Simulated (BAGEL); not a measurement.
**singlet [SiClF2]+ at 5 levels**

Aim: a comparison of 5 runs (HF/aug-cc-pVDZ, B3LYP/6-31G*, B3LYP/aug-cc-pVDZ, PBE0/aug-cc-pVDZ, RI-MP2/aug-cc-pVDZ) of singlet [SiClF2]+. 

The calculation is run with BAGEL 1.2.2.

### Step 1. Starting point

[SiClF2]+ has 4 atoms, charge +1, and is taken as a singlet. SMILES of the parent species: `F[Si](F)Cl`. The shape is that of a PBE0-D4/def2-TZVP optimisation. That shape belongs to the parent species and isn't relaxed for this state.

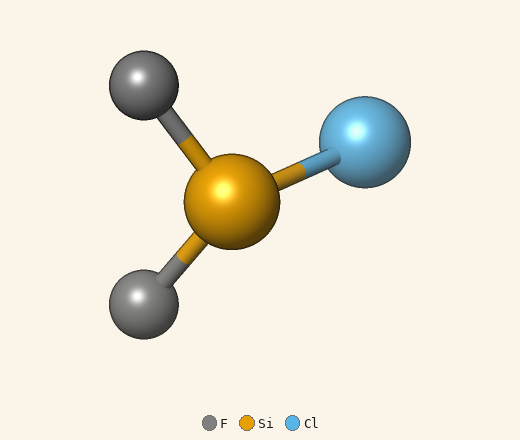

The structure, seen from a chosen angle (fluorine grey, silicon amber, chlorine blue).

### Step 2. A single-point energy at HF/aug-cc-pVDZ (density fitting with qzvpp-jkfit) (run 1)

Contents of calc.json:

```json
{ "bagel": [

{
  "title": "molecule",
  "basis": "aug-cc-pvdz.json",
  "df_basis": "qzvpp-jkfit",
  "angstrom": true,
  "geometry": [
    { "atom": "F", "xyz": [       1.308200,       0.129000,       0.798000 ] },
    { "atom": "Si", "xyz": [       0.221200,      -0.316500,      -0.265700 ] },
    { "atom": "F", "xyz": [      -0.871800,      -1.157400,       0.514900 ] },
    { "atom": "Cl", "xyz": [      -0.657600,       1.344900,      -1.047300 ] }
  ]
},

{
  "title": "hf",
  "charge": 1
},

{
  "title": "print",
  "file": "orbitals.molden",
  "orbitals": true
}

]}
```

The basis set aug-cc-pVDZ is read from a file made from the Basis Set Exchange's data (not shown).

Command:

```
BAGEL_NUM_THREADS=1 BAGEL calc.json > calc.out
```

The program printed:

```text
* using 1 threads per process

  ===============================================================
  ===============================================================

  *** Geometry ***

  { "atom" : "F", "xyz" : [      2.472140,      0.243775,      1.508001 ] },
  { "atom" : "Si", "xyz" : [      0.418007,     -0.598098,     -0.502100 ] },
  { "atom" : "F", "xyz" : [     -1.647463,     -2.187169,      0.973020 ] },
  { "atom" : "Cl", "xyz" : [     -1.242684,      2.541493,     -1.979110 ] },

  Number of auxiliary basis functions:      410

  Since a DF basis is specified, we compute 2- and 3-index integrals:
    o Being stored without compression. Storage requirement is 0.033 GB

  Number of basis functions:      100
  Number of electrons      :       49

    * METHOD: MOLECULE                             0.19

  *** RHF ***

  === Nuclear Repulsion ===
   217.5992999081

      * DIIS with orbital gradients will be used.

  === RHF iteration (aug-cc-pvdz.json) ===
      0       -946.74493727          0.02173678           0.08
      1       -946.94119767          0.01617760           0.08
      2       -947.09935247          0.00110439           0.08
      3       -947.10067530          0.00048454           0.08
      4       -947.10091847          0.00013275           0.08
      5       -947.10094699          0.00004730           0.08
      6       -947.10095234          0.00001905           0.08
      7       -947.10095337          0.00000704           0.08
      8       -947.10095352          0.00000254           0.09
      9       -947.10095353          0.00000102           0.09
     10       -947.10095354          0.00000039           0.09
     11       -947.10095354          0.00000013           0.08
     12       -947.10095354          0.00000005           0.08
     13       -947.10095354          0.00000002           0.08
     14       -947.10095354          0.00000001           0.07
     15       -947.10095354          0.00000001           0.07
    * SCF iteration converged.

    * Permanent dipole moment:
           (   -0.612242,     0.764086,     1.245004) a.u.

    * METHOD: HF                                   1.49

    * METHOD: PRINT                                0.03

  ===============================================================
```

Run time: 1.9 s. Hardware: 1 thread of Arm Neoverse V1, shared host.

### Step 3. A single-point energy at B3LYP/6-31G(d) (density fitting with qzvpp-jkfit, spherical functions) (run 2)

Contents of dft.json:

```json
{ "bagel" : [

{
  "title" : "molecule",
  "basis" : "6-31gs.json",
  "df_basis" : "qzvpp-jkfit",
  "angstrom" : "true",
  "geometry" : [
    { "atom" : "F", "xyz" : [    1.308200,    0.129000,    0.798000 ] },
    { "atom" : "Si", "xyz" : [    0.221200,   -0.316500,   -0.265700 ] },
    { "atom" : "F", "xyz" : [   -0.871800,   -1.157400,    0.514900 ] },
    { "atom" : "Cl", "xyz" : [   -0.657600,    1.344900,   -1.047300 ] }
  ]
},
{ "title" : "ks", "xc_func" : "b3lyp", "charge" : 1 },
{ "title" : "print", "file" : "orbitals.molden", "orbitals" : "true" }

]}
```

The basis set 6-31G* is read from a file made from the Basis Set Exchange's data (not shown).

Command:

```
BAGEL_NUM_THREADS=1 BAGEL dft.json > dft.out
```

The program printed:

```text
* using 1 threads per process

  ===============================================================
  ===============================================================

  *** Geometry ***

  { "atom" : "F", "xyz" : [      2.472140,      0.243775,      1.508001 ] },
  { "atom" : "Si", "xyz" : [      0.418007,     -0.598098,     -0.502100 ] },
  { "atom" : "F", "xyz" : [     -1.647463,     -2.187169,      0.973020 ] },
  { "atom" : "Cl", "xyz" : [     -1.242684,      2.541493,     -1.979110 ] },

  Number of auxiliary basis functions:      410

  Since a DF basis is specified, we compute 2- and 3-index integrals:
    o Being stored without compression. Storage requirement is 0.013 GB

  Number of basis functions:       64
  Number of electrons      :       49

    * METHOD: MOLECULE                             0.16

  *** Kohn-Sham DFT ***

    * Removing 6031 points whose weight is below 1.00e-10
    * Grid points: 53593

  === Nuclear Repulsion ===
   217.5992999081

       - DIIS with orbital gradients will be used.

  === KS iteration (b3lyp / 6-31gs.json) ===
      0       -933.63130616          0.15007709           0.18
      1       -935.41496451          0.15616203           0.15
      2       -941.60842089          0.11716480           0.13
      3       -948.12631074          0.05237679           0.13
      4       -948.80892003          0.03042018           0.13
      5       -949.08747125          0.00841963           0.13
      6       -949.10140890          0.00427226           0.13
      7       -949.11151580          0.00093248           0.13
      8       -949.11182354          0.00039390           0.14
      9       -949.11188276          0.00006666           0.13
     10       -949.11188472          0.00001107           0.13
     11       -949.11188476          0.00000322           0.13
     12       -949.11188477          0.00000136           0.14
     13       -949.11188477          0.00000030           0.13
     14       -949.11188477          0.00000032           0.14
     15       -949.11188477          0.00000011           0.13
     16       -949.11188477          0.00000004           0.13
     17       -949.11188477          0.00000001           0.13
    * SCF iteration converged.

    * Permanent dipole moment:
           (   -0.525645,     0.676981,     0.973539) a.u.

    * METHOD: KS                                   2.64

    * METHOD: PRINT                                0.01

  ===============================================================
```

Wall time 3 s (1 thread of Arm Neoverse V1, shared host); peak memory 0.21 GiB.

Run 3 isn't shown in full; the table further down has it.

### Step 4. The energy at PBE0/aug-cc-pVDZ (density fitting with qzvpp-jkfit) (run 4)

calc.json, as its differences from that of step 2:

```diff
@@ -15,12 +15,5 @@
 
-{
-  "title": "hf",
-  "charge": 1
-},
+{ "title": "ks", "xc_func": "pbe0", "charge": 1 },
 
-{
-  "title": "print",
-  "file": "orbitals.molden",
-  "orbitals": true
-}
+{ "title": "print", "file": "orbitals.molden", "orbitals": true }
```

The basis set aug-cc-pVDZ is read from a file made from the Basis Set Exchange's data (not shown).

Command:

```
BAGEL_NUM_THREADS=1 BAGEL calc.json > calc.out
```

The program printed:

```text
* using 1 threads per process

  ===============================================================
  ===============================================================

  *** Geometry ***

  { "atom" : "F", "xyz" : [      2.472140,      0.243775,      1.508001 ] },
  { "atom" : "Si", "xyz" : [      0.418007,     -0.598098,     -0.502100 ] },
  { "atom" : "F", "xyz" : [     -1.647463,     -2.187169,      0.973020 ] },
  { "atom" : "Cl", "xyz" : [     -1.242684,      2.541493,     -1.979110 ] },

  Number of auxiliary basis functions:      410

  Since a DF basis is specified, we compute 2- and 3-index integrals:
    o Being stored without compression. Storage requirement is 0.033 GB

  Number of basis functions:      100
  Number of electrons      :       49

    * METHOD: MOLECULE                             0.19

  *** Kohn-Sham DFT ***

    * Removing 6031 points whose weight is below 1.00e-10
    * Grid points: 53593

  === Nuclear Repulsion ===
   217.5992999081

       - DIIS with orbital gradients will be used.

  === KS iteration (pbe0 / aug-cc-pvdz.json) ===
      0       -929.56634121          0.10187385           0.28
      1       -930.59225811          0.13837296           0.26
      2       -888.66678404          0.13658082           0.26
      3       -924.97693360          0.12879243           0.25
      4       -947.81812170          0.03159085           0.26
      5       -947.89961818          0.03642991           0.26
      6       -948.65836778          0.00632180           0.26
      7       -948.68489352          0.00248063           0.26
      8       -948.68973230          0.00038748           0.26
      9       -948.68987016          0.00012713           0.26
     10       -948.68988468          0.00001363           0.27
     11       -948.68988480          0.00000325           0.27
     12       -948.68988480          0.00000187           0.28
     13       -948.68988481          0.00000120           0.26
     14       -948.68988481          0.00000029           0.28
     15       -948.68988481          0.00000014           0.27
     16       -948.68988481          0.00000006           0.27
     17       -948.68988481          0.00000002           0.27
     18       -948.68988481          0.00000001           0.26
    * SCF iteration converged.

    * Permanent dipole moment:
           (   -0.475688,     0.578045,     1.038463) a.u.

    * METHOD: KS                                   5.32

    * METHOD: PRINT                                0.03

  ===============================================================
```

Wall time 5.7 s (1 thread of Arm Neoverse V1, shared host); peak memory 0.28 GiB.

### Step 5. A single-point energy at RI-MP2/aug-cc-pVDZ (density fitting with qzvpp-jkfit) (run 5)

Contents of mp2.json:

```json
{ "bagel" : [

{
  "title" : "molecule",
  "basis" : "aug-cc-pvdz.json",
  "df_basis" : "qzvpp-jkfit",
  "angstrom" : "true",
  "geometry" : [
    { "atom" : "F", "xyz" : [       1.308200,       0.129000,       0.798000 ] },
    { "atom" : "Si", "xyz" : [       0.221200,      -0.316500,      -0.265700 ] },
    { "atom" : "F", "xyz" : [      -0.871800,      -1.157400,       0.514900 ] },
    { "atom" : "Cl", "xyz" : [      -0.657600,       1.344900,      -1.047300 ] }
  ]
},

{ "title" : "hf", "charge" : 1 },

{ "title" : "mp2", "charge" : 1, "ncore" : 12 }

]}
```

The basis set aug-cc-pVDZ is read from a file made from the Basis Set Exchange's data (not shown).

Command:

```
BAGEL_NUM_THREADS=1 BAGEL mp2.json > mp2.out
```

The program printed:

```text
* using 1 threads per process

  ===============================================================
  ===============================================================

  *** Geometry ***

  { "atom" : "F", "xyz" : [      2.472140,      0.243775,      1.508001 ] },
  { "atom" : "Si", "xyz" : [      0.418007,     -0.598098,     -0.502100 ] },
  { "atom" : "F", "xyz" : [     -1.647463,     -2.187169,      0.973020 ] },
  { "atom" : "Cl", "xyz" : [     -1.242684,      2.541493,     -1.979110 ] },

  Number of auxiliary basis functions:      410

  Since a DF basis is specified, we compute 2- and 3-index integrals:
    o Being stored without compression. Storage requirement is 0.033 GB

  Number of basis functions:      100
  Number of electrons      :       49

    * METHOD: MOLECULE                             0.21

  *** RHF ***

  === Nuclear Repulsion ===
   217.5992999081

      * DIIS with orbital gradients will be used.

  === RHF iteration (aug-cc-pvdz.json) ===
      0       -946.74493727          0.02173678           0.08
      1       -946.94119767          0.01617760           0.08
      2       -947.09935247          0.00110439           0.09
      3       -947.10067530          0.00048454           0.10
      4       -947.10091847          0.00013275           0.08
      5       -947.10094699          0.00004730           0.08
      6       -947.10095234          0.00001905           0.09
      7       -947.10095337          0.00000704           0.12
      8       -947.10095352          0.00000254           0.09
      9       -947.10095353          0.00000102           0.08
     10       -947.10095354          0.00000039           0.08
     11       -947.10095354          0.00000013           0.08
     12       -947.10095354          0.00000005           0.08
     13       -947.10095354          0.00000002           0.08
     14       -947.10095354          0.00000001           0.08
     15       -947.10095354          0.00000001           0.08
    * SCF iteration converged.

    * Permanent dipole moment:
           (   -0.612242,     0.764086,     1.245004) a.u.

    * METHOD: HF                                   1.58

  *** RHF ***

  === Nuclear Repulsion ===
   217.5992999081

      * DIIS with orbital gradients will be used.

  === RHF iteration (aug-cc-pvdz.json) ===
      0       -947.10095354          0.00000000           0.07
    * SCF iteration converged.

    * Permanent dipole moment:
           (   -0.612241,     0.764086,     1.245004) a.u.

  === DF-MP2 calculation ===

    * freezing 12 orbitals
    * 3-index integral transformation done
    * assembly done

      MP2 correlation energy:   -0.6376262166      0.05

      MP2 total energy:       -947.7385797535

    * METHOD: MP2                                  0.21

  ===============================================================
```

Wall time 2.1 s (1 thread of Arm Neoverse V1, shared host).

### Step 6. The series

| run | level | frozen core orbitals | energy (Eh) | HOMO energy (eV) | LUMO energy (eV) | HOMO–LUMO gap (eV) | wall time |
| --- | --- | --- | --- | --- | --- | --- | --- |
| 1 | HF/aug-cc-pVDZ (density fitting with qzvpp-jkfit) | – | -947.100954 | -20.15 | -9.17 | 10.98 | 1.9 s |
| 2 | B3LYP/6-31G* (density fitting with qzvpp-jkfit, spherical functions) | – | -949.111885 | -16.33 | -12.58 | 3.75 | 3 s |
| 3 | B3LYP/aug-cc-pVDZ (density fitting with qzvpp-jkfit) | – | -949.180928 | -16.41 | -12.65 | 3.76 | 6 s |
| 4 | PBE0/aug-cc-pVDZ (density fitting with qzvpp-jkfit) | – | -948.689885 | -16.70 | -12.39 | 4.31 | 5.7 s |
| 5 | RI-MP2/aug-cc-pVDZ (density fitting with qzvpp-jkfit) | 12 | -947.738580 | – | – | – | 2.1 s |

### Step 7. Results

```
                                           quantity          value
                                run 5: total energy  -947.73858 Eh
run 5: correlation energy (12 core orbitals frozen)     -637.6 mEh
```

Over runs 1, 2, 3, 4 the HOMO–LUMO gap runs from 3.75 eV (B3LYP/6-31G*) to 10.98 eV (HF/aug-cc-pVDZ). The two ends differ in method and basis. Totals of different functionals can't be ranked against each other. All runs together took 19 s, the longest 6 s.
